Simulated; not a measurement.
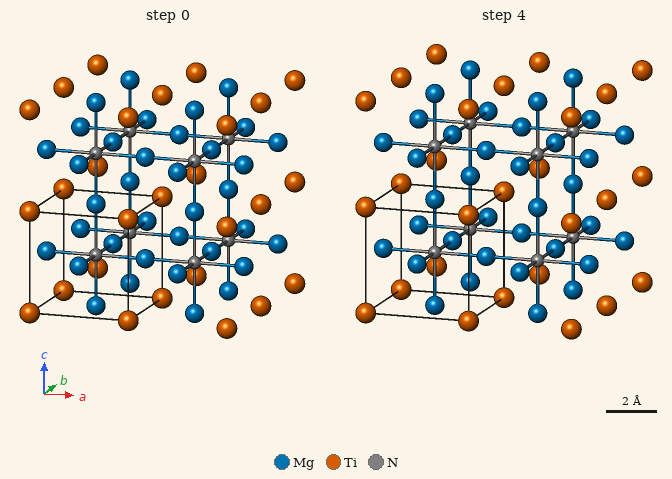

The structure of a crystal of Mg$_{3}$TiN (a generated structure, set up in Pm-3m) (coarse preliminary run) before (left) and after (right) a relaxation, at one scale.

A ball-and-stick model of the cell of the calculation, repeated 2 × 2 × 2 with one cell outlined, seen slightly off an axis.

Method: DFT PBE, scalar-relativistic, plane waves, PAW.

Input
```yaml
crystal:
  lattice:
    - [4.1782191, 0.0, 0.0]
    - [0.0, 4.1782191, 0.0]
    - [0.0, 0.0, 4.1782191]
  atoms:
    - { symbol: Mg, position: [0.5, 0.5, 0.0] }
    - { symbol: Mg, position: [0.0, 0.5, 0.5] }
    - { symbol: Mg, position: [0.5, 0.0, 0.5] }
    - { symbol: Ti, position: [0.0, 0.0, 0.0], spin: 1.0 }
    - { symbol: "N", position: [0.5, 0.5, 0.5] }
basis:
  ecutwfc: 420
kpoints:
  mp_grid: { grid: [4, 4, 4] }
hamiltonian:
  xc: pbe
scf:
  occupations: { method: gaussian, width: 0.1 }
  lower_state_search: "off"
output:
  forces: true
  stress: true
  eigenvalues: true
  populations: true
magnetization:
  spin_polarized: true
relax:
  adjacent_minimum: "off"
  f_tol: 0.04
  max_steps: 70
  cell: { stress_tol: 0.4 }
```

Command:
```bash
dft run input.yaml --threads 1 --pin off --max-ram 2560MiB --backend cpu --events-out ev --progress --plain --runs-dir out
```

> Describe what moved and what it gained.

The atoms keep their places relative to the cell (all moves are under 0.005 Å). The volume changes by +13.5 %, with a = b = c 4.178 → 4.358 Å (+4.3 %). Some distances before and after: Mg1–Ti4 2.954 → 3.081 Å, Mg1–N5 2.089 → 2.179 Å. The space group stays Pm-3m (No. 221). The energy falls by 69.2 meV per atom in 3 accepted moves (4 points after the start). All forces vanish by symmetry, so only the cell relaxes. The pressure goes from 12.22 to 0.25 GPa. The SCF was repeated once at an unchanged geometry on a basis and grid sized afresh for the cell, which shifted the energy by 2.6 meV per atom at most. The program noted that the starting moments weren't kept. The run may lie on a higher electronic state than the lowest, so the end point isn't shown to be the ground-state structure.

Limits of the set-up: the k-point mesh may be coarse for a cell with partly filled bands.

The PBE cell relaxation behind this (5 atoms in its input) took 14 s (wall time) on one thread of Intel Xeon 6975P-C (Granite Rapids), with a peak memory of 0.41 GiB. The host was shared with other jobs. The program was a development build.
